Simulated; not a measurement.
## HfSi (model cell, started as NiAs type): the cell at rest

Aim: bring HfSi (model cell, started as NiAs type) to small forces and stress, as phonons need.

Calculated with an electronic-structure code; DFT PBE, scalar-relativistic, plane waves, PAW.

The structure was built from a prototype and need not be the compound's stable phase.

### 1. The structure

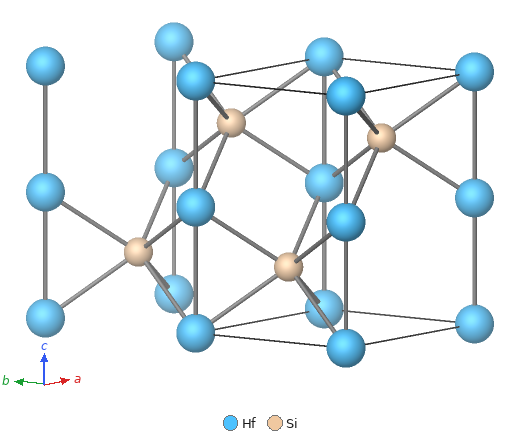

The starting structure, seen from a free direction (hafnium blue, silicon light orange). 1×2×1 cells are drawn. Some periodic images of atoms are drawn too.

### 2. Probe on a coarse mesh

First a cheap look: the gap decides the mesh and the occupations, the pressure tells how far the cell has to move.

input.yaml

```yaml
crystal:
  lattice:
    - [3.64895, 0.0, 0.0]
    - [-1.82448, 3.16009, 0.0]
    - [0.0, 0.0, 5.83833]
  atoms:
    - { symbol: Hf, position: [0.0, 0.0, 0.0] }
    - { symbol: Hf, position: [0.0, 0.0, 0.5] }
    - { symbol: Si, position: [0.333333, 0.666667, 0.25] }
    - { symbol: Si, position: [0.666667, 0.333333, 0.75] }
kpoints:
  mp_grid: { grid: [6, 6, 4] }
hamiltonian:
  xc: pbe
scf:
  occupations: { method: gaussian, width: 0.1 }
output:
  forces: true
  stress: true
  eigenvalues: true
```

Command:

```
dft run input.yaml --threads 4 --pin off --max-ram 7168MiB --backend cpu --events-out ev --progress --plain --runs-dir out
```

Numbers of over 12 decimals in the logs are rounded to 6 here.

Log:

```text
[...]
k-point 0: bands = [... 26 lower, 14.7954, 15.5240, 17.3603, 17.3603, 17.9042, 17.9042, 20.2008, 20.2008, ... 2 higher]
  k-point 1: bands = [... 26 lower, 15.0827, 15.6803, 17.0570, 17.0570, 17.7035, 17.7035, 19.8729, 20.0837, ... 2 higher]
  k-point 2: bands = [... 26 lower, 15.8912, 15.8912, 15.8912, 15.8912, 18.7038, 18.7038, 18.7038, 18.7038, ... 2 higher]
  k-point 20: bands = [... 26 lower, 14.4687, 14.4687, 15.4686, 15.4686, 18.3596, 18.3596, 19.7432, 19.7432, ... 2 higher]
[key lines of the parts left out:]
SCF converged after 7 iterations
Free energy (F): -32714.475834 eV
Fermi energy:    16.911868 eV
P = ⅓ Tr σ = 34.0975 GPa (340.975 kbar)
```

It took 1.6 s on 4 threads of Arm Neoverse V1, shared host; peak memory 0.38 GiB; 4 s of CPU time.

Numbers from this step:

| Item | Value |
| --- | --- |
| pressure | 34.10 GPa |
| volume per atom | 16.83 Å³ |
| gap on the k-mesh | 0 eV |

The coarse mesh shows no gap and a pressure of 34.1 GPa.

### 3. Coarse relaxation

A rough relaxation comes first, because large forces or stress need no tight tolerances yet.

Changes to input.yaml since step 2:

```diff
@@ -20 +20,6 @@
   eigenvalues: true
+relax:
+  adjacent_minimum: "off"
+  f_tol: 0.05
+  max_steps: 80
+  cell: { stress_tol: 0.5 }
```

Log:

```text
[...]
Crystal: 4 atoms, lattice volume = 67.322 Å³
Basis set: ecut = 420 eV, 1315 PW (Γ), exchange–correlation on 50×50×80 points (8 copies of the dense FFT grid, shifted against one another)
Bands: 36, of which v1, the nominal top of the filled ones, is band 30 counted from 1 (29 counted from 0)
Symmetry: 24 space group operations
[...]
cell:  # Å, volume = 80.5507 Å³
    - [3.735781, 2.9554419920168225e-6, 1.1162645604418402e-17]
    - [-1.867893, 3.235280, -5.58133045004895e-18]
    - [1.7860244899331427e-17, 0, 6.664631]
  atoms:
    - { symbol: Hf, position: [0, 0, 0] }
    - { symbol: Hf, position: [0, 0, 0.500000] }
    - { symbol: Si, position: [0.333333, 0.666667, 0.250000] }
    - { symbol: Si, position: [0.666667, 0.333333, 0.750000] }
[key lines of the parts left out:]
SCF converged after 4 iterations
Free energy (F): -32716.080288 eV
Fermi energy:    14.088267 eV
P = ⅓ Tr σ = -0.0942 GPa (-0.942 kbar)
```

Wall time 8.7 s (4 threads); peak memory 0.42 GiB; 31 s of CPU time.

Step by step:

```
step  energy less that of the first step (eV)  largest force component (eV/Å)  pressure (GPa)  volume (Å³)
   1                                   0.0000                          0.0000           34.10        67.32
   2                                  -1.0936                          0.0000           15.84        73.36
   3                                  -1.5272                          0.0000            4.67        78.33
   4                                  -1.5918                          0.0000            0.67        80.30
   5                                  -1.5943                          0.0000            0.45        80.09
  6*                                  -1.6037                          0.0000            0.59        80.09
   7                                  -1.6044                          0.0000           -0.09        80.55
  8*                                  -1.6045                          0.0000           -0.09        80.55
```

Relaxation steps marked * repeat the geometry before them on a plane-wave basis chosen anew for their cell, so energy and pressure can jump there.

The run keeps the 24 symmetry operations that it works with, so distortions that break them were not tested.

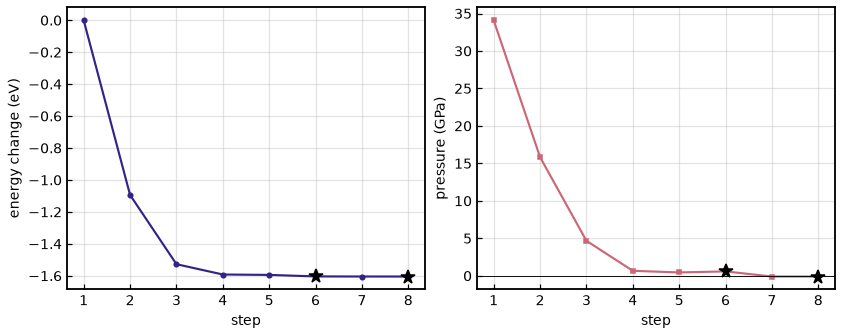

Energy and pressure along the relaxation. Stars mark steps on a basis chosen anew.

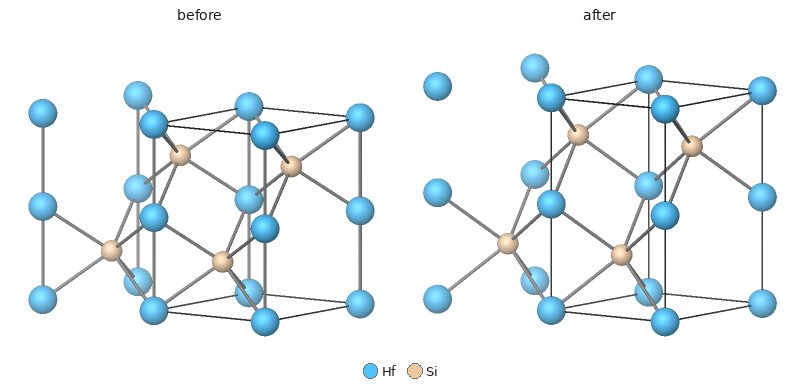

Before and after, at one scale. Bonds to atoms that aren't drawn are left out.

```
     cell as run  before  after   change
           a (Å)   3.649  3.736   +2.4 %
           b (Å)   3.649  3.736   +2.4 %
           c (Å)   5.838  6.665  +14.2 %
volume (Å³/atom)   16.83  20.14  +19.7 %
```

Final coordinates:

```cif
data_structure
_symmetry_space_group_name_H-M 'P 1'
_symmetry_Int_Tables_number 1
_cell_length_a 3.7358
_cell_length_b 3.7358
_cell_length_c 6.6646
_cell_angle_alpha 90.000
_cell_angle_beta 90.000
_cell_angle_gamma 120.000
_cell_volume 80.55
loop_
_atom_site_label
_atom_site_type_symbol
_atom_site_fract_x
_atom_site_fract_y
_atom_site_fract_z
_atom_site_occupancy
Hf1 Hf 0.00000 0.00000 0.00000 1
Hf2 Hf 0.00000 0.00000 0.50000 1
Si3 Si 0.33333 0.66667 0.25000 1
Si4 Si 0.66667 0.33333 0.75000 1
```

This step gave:

```yaml
pressure: -0.09421 GPa
volume_per_atom: 20.14 Å³
```

In this step the volume went from 16.83 to 20.14 Å³/atom.

### 4. Relaxation

The cell and atoms are relaxed, since residual forces and stress would shift the frequencies.

input.yaml

```yaml
crystal:
  lattice:
    - [3.735781171, 2.9554e-06, 0.0]
    - [-1.867893145, 3.2352799194, 0.0]
    - [0.0, 0.0, 6.6646308403]
  atoms:
    - { symbol: Hf, position: [0.0, 0.0, 0.0] }
    - { symbol: Hf, position: [0.0, 0.0, 0.5] }
    - { symbol: Si, position: [0.3333333333, 0.6666666667, 0.25] }
    - { symbol: Si, position: [0.6666666667, 0.3333333333, 0.75] }
kpoints:
  mp_grid: { grid: [12, 12, 6] }
hamiltonian:
  xc: pbe
scf:
  occupations: { method: gaussian, width: 0.1 }
output:
  forces: true
  stress: true
  eigenvalues: true
  write_density: true
  write_potential: true
  elf: true
  volumetric_format: npy
relax:
  adjacent_minimum: "off"
  f_tol: 0.005
  max_steps: 80
  cell: { stress_tol: 0.05 }
```

Log:

```text
[...]
Crystal: 4 atoms, lattice volume = 80.551 Å³
Basis set: ecut = 420 eV, 1583 PW (Γ), exchange–correlation on 50×50×90 points (8 copies of the dense FFT grid, shifted against one another)
Bands: 36, of which v1, the nominal top of the filled ones, is band 30 counted from 1 (29 counted from 0)
Symmetry: 24 space group operations
[...]
k-points: 76 of 864
[...]
SCF iter   1: F=—  HF=-32716.107781 eV  |F-HF|=—  |Δ(HF+E_count)|=         —  Δρ=3.25e-3  dr2=1.06e-2  ethr=1.77e-3  ⟨swp⟩=5.5  Hψ=9842  notcnv=0
[...]
SCF iter   7: F=-32716.106104 eV  HF=-32716.106104 eV  |F-HF|=4.47e-9  |Δ(HF+E_count)|=   1.65e-7  Δρ=5.66e-6  dr2=1.95e-8  ethr=1.67e-10  ⟨swp⟩=11.0  Hψ=18871  notcnv=0
SCF 1 converged in 7 iterations: F = -32716.106104 eV  dr2 = 1.95e-8
[...]
relax step   1: F+E_penalty+E_count = -32716.10610360 eV  Δ(F+E_penalty+E_count) = +0.000e0 eV  max|allowed force component| = 9.946e-17 eV/Å  Δτ_max = 0.0000 Å  P = -0.144 GPa  Ω = 80.551 Å³  (7 SCF iters, dr2 threshold 1.00e-7 eV, accepted)
Crystal: 4 atoms, lattice volume = 80.370 Å³
[...]
SCF iter   5: F=-32716.105915 eV  HF=-32716.105916 eV  |F-HF|=1.07e-7  |Δ(HF+E_count)|=   1.85e-7  Δρ=6.55e-6  dr2=5.04e-8  ethr=5.97e-10  ⟨swp⟩=9.5  Hψ=20344  notcnv=0
SCF 2 converged in 5 iterations: F = -32716.105915 eV  dr2 = 5.04e-8
  Residual-converged pass: ⟨swp⟩=1.0  Hψ=3043  notcnv=0  max |occ|·‖R‖ = 7.1e-9 eV (tolerance 1.0e-8 eV)  dr2=5.04e-8  dr2_onsite=1.71e-7  max |Δocc| = 1.8e-10
[...]
relax step   2: F+E_penalty+E_count = -32716.10591543 eV  Δ(F+E_penalty+E_count) = +1.882e-4 eV  max|allowed force component| = 1.527e-16 eV/Å  Δτ_max = 0.0000 Å  P = +0.304 GPa  Ω = 80.370 Å³  energy of the carried Pulay correction = +4.304e-5 eV  (5 SCF iters, dr2 threshold 3.58e-7 eV, rejected (line search))
Crystal: 4 atoms, lattice volume = 80.498 Å³
[...]
SCF iter   9: F=-32716.106313 eV  HF=-32716.106313 eV  |F-HF|=3.64e-12  |Δ(HF+E_count)|=  1.09e-11  Δρ=3.63e-8  dr2=1.46e-12  ethr=1.00e-12  ⟨swp⟩=5.5  Hψ=11978  notcnv=0
SCF 3 converged in 9 iterations: F = -32716.106313 eV  dr2 = 1.46e-12
relax step   3: F+E_penalty+E_count = -32716.10631340 eV  Δ(F+E_penalty+E_count) = -2.098e-4 eV  max|allowed force component| = 5.551e-17 eV/Å  Δτ_max = 0.0000 Å  P = +0.011 GPa  Ω = 80.498 Å³  energy of the carried Pulay correction = +1.366e-5 eV  (9 SCF iters, accepted)
[...]
SCF iter   1: F=—  HF=-32716.106321 eV  |F-HF|=—  |Δ(HF+E_count)|=         —  Δρ=2.15e-6  dr2=5.13e-10  ethr=3.66e-8  ⟨swp⟩=3.2  Hψ=17589  notcnv=0
eigensolver tolerance schedule: the retry pair's looser diagonalisation over-reported the residual by 42820.41 of it (diagonalisation noise at 1.02 of the residual, at the tolerance the schedule requests for it); recorded, not acted on — ethr = c·dr2/N_el stays at c = 1.0e-1
[...]
SCF iter   2: F=—  HF=-32716.106302 eV  |F-HF|=—  |Δ(HF+E_count)|=   1.86e-5  Δρ=1.09e-6  dr2=1.44e-10  ethr=1.00e-12  ⟨swp⟩=3.4  Hψ=7483  notcnv=0
SCF iter   3: F=-32716.106302 eV  HF=-32716.106302 eV  |F-HF|=3.78e-10  |Δ(HF+E_count)|=   1.23e-9  Δρ=5.59e-7  dr2=3.20e-11  ethr=1.00e-12  ⟨swp⟩=5.8  Hψ=15091  notcnv=0
SCF 4 converged in 3 iterations: F = -32716.106302 eV  dr2 = 3.20e-11
relax step   4: F+E_penalty+E_count = -32716.10630202 eV  Δ(F+E_penalty+E_count) = +1.138e-5 eV  max|allowed force component| = 2.544e-17 eV/Å  Δτ_max = 0.0000 Å  P = +0.011 GPa  Ω = 80.498 Å³  stress off target by 1.48e-2 GPa  SCF on the basis re-selected at this cell (its energy is not comparable with the rows above)  (3 SCF iters)
basis re-selected at this cell: Δ(F+E_penalty+E_count) = +1.138e-5 eV, ΔP = -0.000 GPa vs the last step (what re-selecting the basis moved, of the pressure what is left beyond the Pulay correction that the steps carried, after the strain that the cell walked since its last selection, with what the two solves' SCF thresholds leave and, on support functions, any second-order correction that the steps lacked; it is no m [...]
SCF converged after 3 iterations
Free energy (F): -32716.106302 eV
[...]
Internal energy: -32716.101088 eV  (E = F + TS)
E sigma→0 (E₀):  -32716.103695 eV
Entropy (-TS):   -0.005214 eV (-1.304 meV/atom)
Fermi energy:    14.094945 eV
[...]
--- Stress (GPa, compression-positive) ---
        0.014835       0.000000      -0.000000
        0.000000       0.014835       0.000000
       -0.000000       0.000000       0.003348
  P = ⅓ Tr σ = 0.0110 GPa (0.110 kbar)
--- Band table (eV; the first three rows and the last of 76) ---
  k-point 0: bands = [... 26 lower, 12.5948, 12.8973, 14.8173, 14.8173, 14.9008, 14.9008, 15.8452, 16.8164, ... 2 higher]
  k-point 1: bands = [... 26 lower, 12.6864, 12.7791, 14.5123, 14.5123, 14.9986, 14.9986, 15.7396, 16.7682, ... 2 higher]
  k-point 2: bands = [... 26 lower, 12.9556, 12.9556, 13.9352, 13.9352, 15.2865, 15.2865, 15.7922, 16.3037, ... 2 higher]
  k-point 75: bands = [... 26 lower, 11.1990, 11.1990, 12.2560, 12.2560, 14.9631, 14.9631, 16.6457, 16.6457, ... 2 higher]
--- Relaxed structure (3 steps of the walk, 2 accepted, 1 SCFs on fresh bases) ---
[...]
cell:  # Å, volume = 80.4980 Å³
    - [3.738527, 2.95760034370769e-6, 0.0]
    - [-1.869266, 3.237658, 0.0]
    - [0.0, 0.0, 6.650486]
  atoms:
    - { symbol: Hf, position: [0, 0, 0.0] }
    - { symbol: Hf, position: [0, 0, 0.5] }
    - { symbol: Si, position: [0.333333, 0.666667, 0.25] }
    - { symbol: Si, position: [0.666667, 0.333333, 0.750000] }
```

Elapsed: 16 s, on 4 threads; peak memory 0.52 GiB; 61 s of CPU time.

Relaxation path:

```
step  energy less that of the first step (eV)  largest force component (eV/Å)  pressure (GPa)  volume (Å³)
   1                                   0.0000                          0.0000           -0.14        80.55
   2                                   0.0002                          0.0000            0.30        80.37
   3                                  -0.0002                          0.0000            0.01        80.50
  4*                                  -0.0002                          0.0000            0.01        80.50
```

Relaxation steps marked * repeat the geometry before them on a plane-wave basis chosen anew for their cell, so energy and pressure can jump there. Relaxation step 2 was tried and not accepted.

Forces are held to the 24 operations that the run works with; a distortion that breaks them can't arise in this run.

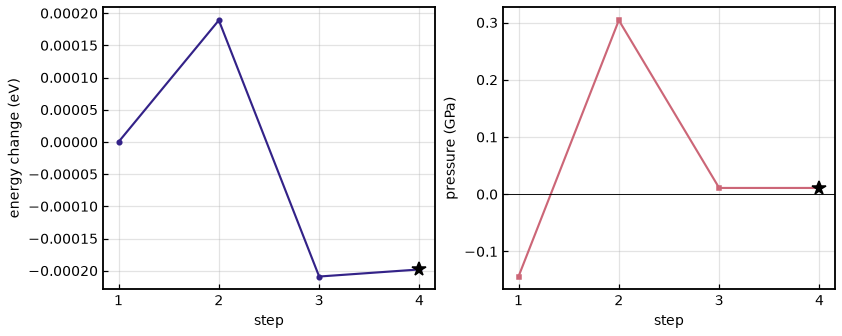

Energy and pressure along the relaxation. Stars mark steps on a basis chosen anew.

```
conventional cell, symmetrised  before  after  change
                         a (Å)   3.736  3.739  +0.1 %
                         b (Å)   3.736  3.739  +0.1 %
                         c (Å)   6.665  6.650  -0.2 %
              volume (Å³/atom)   20.14  20.12  -0.1 %
```

Final coordinates:

```xyz
4
Lattice="3.7385 0.0000 0.0000 -1.8693 3.2377 0.0000 0.0000 0.0000 6.6505" Properties=species:S:1:pos:R:3 pbc="T T T"
Hf    0.0000    0.0000    0.0000
Hf    0.0000    0.0000    3.3252
Si    0.0000    2.1584    1.6626
Si    1.8693    1.0792    4.9879
```

Numbers from this step:

- pressure: 0.01101 GPa
- volume per atom: 20.12 Å³

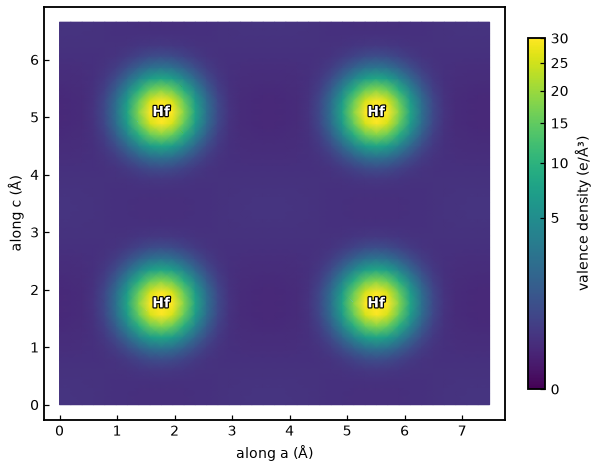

Valence density in the ac plane at fractional y = 1.000, with atoms of Hf within 0.2 Å of it. It is the smooth field of the valence electrons, not physical close to the nuclei. The map starts off the cell's origin, so that atoms lie inside it. The colour scale is stretched toward low values.

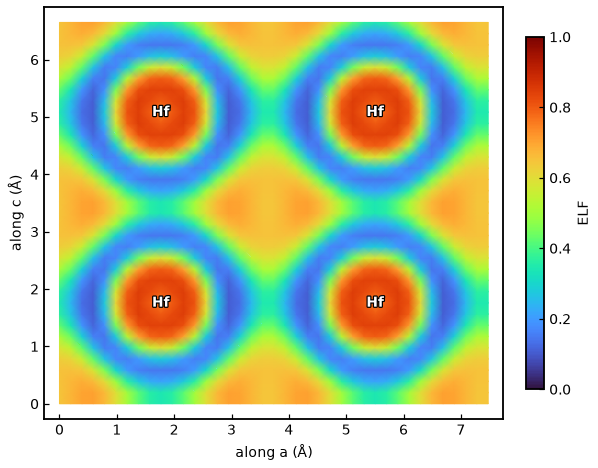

ELF in the ac plane at fractional y = 1.000, with atoms of Hf within 0.2 Å of it. It is the smooth field of the valence electrons, not physical close to the nuclei. The map starts off the cell's origin, so that atoms lie inside it.

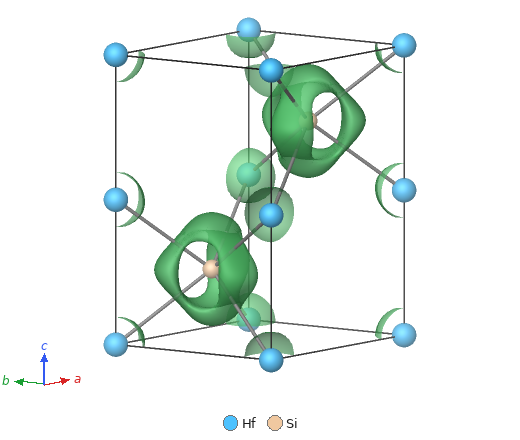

Surface of ELF = 0.77. Bonds to atoms that aren't drawn are left out.

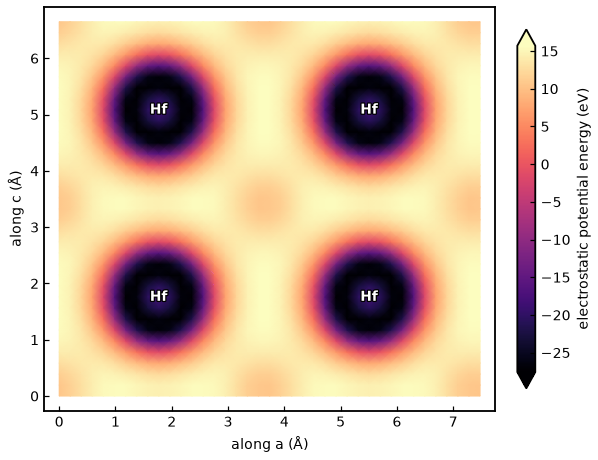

Electrostatic potential energy in the ac plane at fractional y = 1.000, with atoms of Hf within 0.2 Å of it. With pseudopotentials it is smooth inside the atoms' cores, unlike the true potential. The map starts off the cell's origin, so that atoms lie inside it.

In this step the volume went from 20.14 to 20.12 Å³/atom.

### 5. Tight relaxation

Phonons need a cell at rest on their own settings, so the relaxation is repeated with tight tolerances on forces and stress on the k mesh and occupations of the first response run.

input.yaml

```yaml
crystal:
  lattice:
    - [3.7385270842, 2.9576e-06, 0.0]
    - [-1.8692661035, 3.2376579489, 0.0]
    - [0.0, 0.0, 6.6504864848]
  atoms:
    - { symbol: Hf, position: [0.0, 0.0, 0.0] }
    - { symbol: Hf, position: [0.0, 0.0, 0.5] }
    - { symbol: Si, position: [0.3333333333, 0.6666666667, 0.25] }
    - { symbol: Si, position: [0.6666666667, 0.3333333333, 0.75] }
kpoints:
  mp_grid: { grid: [12, 12, 6] }
hamiltonian:
  xc: pbe
scf:
  occupations: { method: methfessel_paxton, width: 0.15 }
output:
  forces: true
  stress: true
  eigenvalues: true
relax:
  adjacent_minimum: "off"
  f_tol: 0.001
  max_steps: 60
  cell: { stress_tol: 0.01 }
```

Log:

```text
[...]
Crystal: 4 atoms, lattice volume = 80.498 Å³
Basis set: ecut = 420 eV, 1583 PW (Γ), exchange–correlation on 50×50×90 points (8 copies of the dense FFT grid, shifted against one another)
Bands: 36, of which v1, the nominal top of the filled ones, is band 30 counted from 1 (29 counted from 0)
Symmetry: 24 space group operations
[...]
k-points: 76 of 864
[...]
--- Relaxed structure (3 steps of the walk, 2 accepted, 1 SCFs on fresh bases) ---
[...]
cell:  # Å, volume = 80.5033 Å³
    - [3.738949, 2.957958668031267e-6, 0]
    - [-1.869477, 3.238023, 0]
    - [0, 0, 6.649424]
  atoms:
    - { symbol: Hf, position: [0, 0, 0] }
    - { symbol: Hf, position: [0, 0, 0.5] }
    - { symbol: Si, position: [0.333333, 0.666667, 0.25] }
    - { symbol: Si, position: [0.666667, 0.333333, 0.750000] }
[key lines of the parts left out:]
SCF converged after 4 iterations
Free energy (F): -32716.103030 eV
Fermi energy:    14.107818 eV
P = ⅓ Tr σ = -0.0011 GPa (-0.011 kbar)
```

Elapsed: 14 s, on 4 threads; peak memory 0.51 GiB.

Little changed from the start: no atom moved by 0.005 Å and no cell edge by 0.1 %.

This step gave:

* pressure: -0.001083 GPa
* volume per atom: 20.13 Å³

The forces vanish by symmetry and the pressure is -0.001 GPa, within the tolerances set. The cell now holds 20.13 Å³/atom.

### 6. Outcome

```json
{
 "space group after relaxation (within 0.01 Å)": "P6_3/mmc",
 "lattice constant a": "3.739 Å",
 "lattice constant b": "3.739 Å",
 "lattice constant c": "6.649 Å",
 "volume per atom": "20.1 Å³"
}
```

**Reading.** The forces vanish by symmetry and the pressure is -0.001 GPa, within the tolerances set. The cell now holds 20.13 Å³/atom. The relaxation keeps the symmetry of its start, so it says nothing on stability against lower symmetry. Spin-orbit coupling is left out, which can matter for the heavy elements here. The starting cell was built on a prototype and not taken from a measurement, so the phase need not exist.

[Logs are printed without paths, hosts, clocks, repeated set-up lines and the standing remarks that a program may print on its own settings, such as how far it seeks lower states.]

[Hosts, paths, dates, database ids (printed as entryN), source tags and the programs' standing remarks are cut or masked in the printed files.]
